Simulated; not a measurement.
# U-wB97M-V/def2-SVPD run of C3H3 (SMILES [CH]1C=C1)

Aim: the electronic atomisation energy of C3H3 at U-wB97M-V/def2-SVPD, from 3 runs. 

Program for the calculation: unnamed code.

30 further runs of the same task are left out: 30 set aside as unsound or not needed.

## 1. The structure to begin with

The species is C3H3 (6 atoms), meant as a doublet with charge 0. As SMILES, `[CH]1C=C1`. The shape is that of a PBE0-D4/def2-TZVP optimisation.

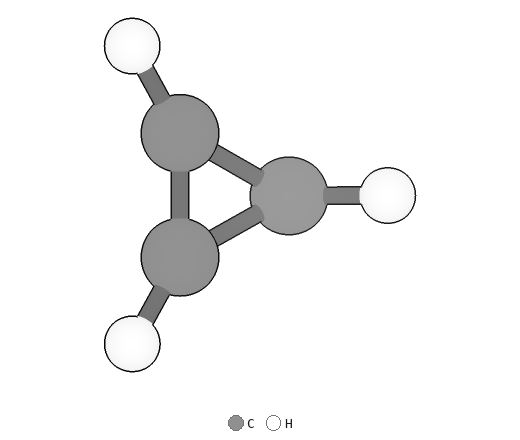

Viewed from a chosen angle; carbon grey, hydrogen white.

## 2. The energy at U-wB97M-V/def2-SVPD

job.yaml reads:

```yaml
crystal:
  periodic: [false, false, false]
  atoms:
    - {symbol: C, position_ang: [-0.672510, -0.511460, -0.389220]}
    - {symbol: C, position_ang: [0.569550, 0.236690, -0.449260]}
    - {symbol: C, position_ang: [0.154530, -0.120620, 0.737460]}
    - {symbol: H, position_ang: [-1.684210, -0.200530, -0.649440]}
    - {symbol: H, position_ang: [1.315420, 0.727680, -1.051860]}
    - {symbol: H, position_ang: [0.317210, -0.131770, 1.802310]}
basis:
  gaussian:
    orbitals: def2-SVPD
magnetization:
  spin_polarized: true
  initial_magnetization: 1
hamiltonian:
  xc: {name: wB97M-V}
accuracy: high
output:
  orbitals: {seedname: orbitals}
```

Run with:

```sh
$ dft run job.yaml --threads 1 --pin off --max-ram 3480MiB --events-out events.jsonl --progress --plain --runs-dir runs
```

The program printed:

```text
Warning: RAYON_NUM_THREADS=1 ignored (pool sized by the plan → 1); use --threads N
Functional definition: wB97M-V
  name "wB97M-V"
  parameter omega = 0.3/bohr
  parameter cx = 0.15
  parameter cx01 = 1.007
  parameter cx10 = 0.259
  parameter css00 = 0.443
  parameter css04 = -1.437
  parameter css10 = -4.535
  parameter css20 = -3.390
  parameter css43 = 4.278
  parameter cos00 = 1.000
  parameter cos10 = 1.358
  parameter cos20 = 2.924
  parameter cos21 = -8.812
  parameter cos60 = -1.390
  parameter cos61 = 9.142
  parameter b = 6.0
  parameter c = 0.01
  gx(w, u) = 1 - cx + cx01*u + cx10*w
  gss(w, u) = css00 + css04*u^4 + css10*w + css20*w^2 + css43*w^4*u^3
  gos(w, u) = cos00 + cos10*w + (cos20 + cos21*u)*w^2 + (cos60 + cos61*u)*w^6
  exchange = spin_sum(e_x_unif_sr(omega)*gx(b97_w, b97_u_x)) + cx*exact_x_sr(omega) + exact_x_lr(omega)
  correlation = spin_sum(e_c_pw_mod_same_spin*gss(b97_w, b97_u_same))
      + integral(e_c_pw_mod_opposite_spin*gos(b97_w_opposite, b97_u_opposite)) + vv10(b, c)
1665 factors; integrals over basis functions are off by at most 3.0e-9 eV
335 factors; integrals over basis functions are off by at most 2.3e-9 eV
mean field evaluation 1: about -3149.3665 eV, gradient 1.9e1 eV
mean field evaluation 2: about -3150.5550 eV, gradient 1.3e1 eV
mean field evaluation 4: about -3151.3888 eV, gradient 7.4e-1 eV
mean field evaluation 8: about -3151.4774 eV, gradient 2.4e-2 eV
mean field evaluation 16: about -3151.4774 eV, gradient 1.1e-4 eV
mean field -3151.47739010 eV, -115.8146579382 hartree, gradient 8.5e-8 eV, S^2 0.752747; 0 other end points of the search recorded, 0 dependent functions left out
reference -3151.47739413 eV, -115.8146580861 hartree; 11, 10 occupied and 73, 74 virtual orbitals, 1665 factors
Total energy: -3151.47739413 eV, -115.8146580861 hartree
```

Run time: 39 s. Hardware: 1 thread of Arm Neoverse V2, shared host; peak memory 0.64 GiB.

## 3. The C atom

in.yaml reads:

```yaml
crystal:
  periodic: [false, false, false]
  atoms:
    - {symbol: C, position_ang: [0.000000, 0.000000, 0.000000]}
basis:
  gaussian: {orbitals: def2-SVPD}
magnetization: {spin_polarized: true, initial_magnetization: 2}
hamiltonian: {xc: {name: wB97M-V}}
accuracy: high
```

Run the same way, it converges to -37.80021 Eh (log not shown).

## 4. The H atom at the same level

run.yaml reads:

```yaml
crystal:
  periodic: [false, false, false]
  atoms:
    - symbol: H
      position_ang: [0.000000, 0.000000, 0.000000]
basis:
  gaussian: {orbitals: def2-SVPD}
accuracy: high
hamiltonian: {xc: {name: wB97M-V}}
magnetization: {spin_polarized: true, initial_magnetization: 1}
```

Run the same way, it converges to -0.49171 Eh (log not shown).

## 5. Outcome

Level: U-wB97M-V/def2-SVPD.

| quantity | value |
| --- | --- |
| molecule: total energy | -115.81466 Eh |
| molecule: HOMO energy (highest over α and β) | -6.83 eV |
| molecule: LUMO energy (lowest over α and β) | 1.33 eV |
| molecule: ⟨S²⟩ | 0.753 |
| C atom: total energy | -37.80021 Eh |
| C atom: ⟨S²⟩ | 2.002 |
| H atom: total energy | -0.49171 Eh |
| H atom: ⟨S²⟩ | 0.750 |
| electronic atomisation energy | 25.549 eV |

Taking the molecule apart into free atoms costs 25.55 eV (2465 kJ/mol), before zero-point energy and without spin-orbit coupling.
